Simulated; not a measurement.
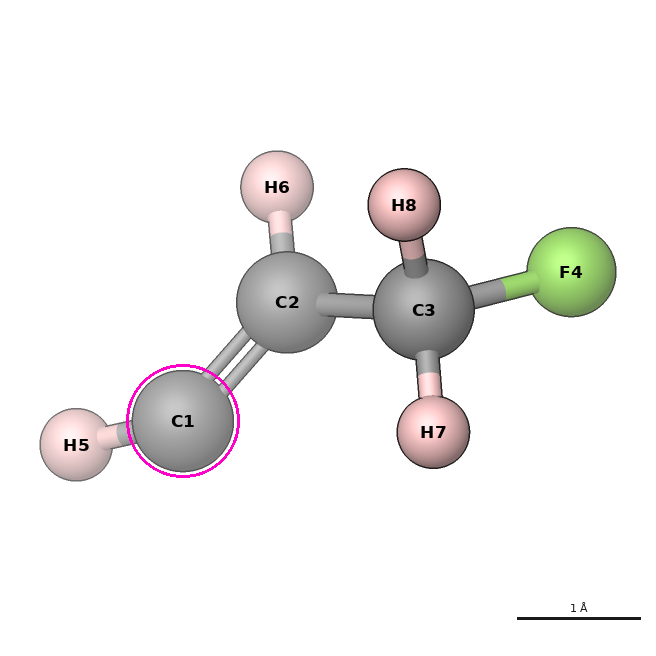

Simulated data, not a measurement (program: the program).

Orthographic view. Distant atoms are faded towards the background colour. The species is neutral and a spin doublet. Geometry: moved along internal coordinates away from the minimum.

**Which atoms are bonded to the circled atom?**

The circled atom is C1; it is bonded to C2, H5.

**Which two atoms are farthest apart in space?**

F4 and H5, 4.44 Å.

**What is the shortest path along bonds from the circled atom to H7?**

C1–C2–C3–H7, 3 bonds; through space the two are 2.62 Å apart.

**Of C2 and C3, which is nearer the viewer?**

C3; the bond to C2 points away from the viewer, so it looks shorter than its 1.49 Å.

Run time: the run behind this (8 atoms in its input) needed 0.95 s of wall time on 4 threads (processor not recorded). The program was a development build.
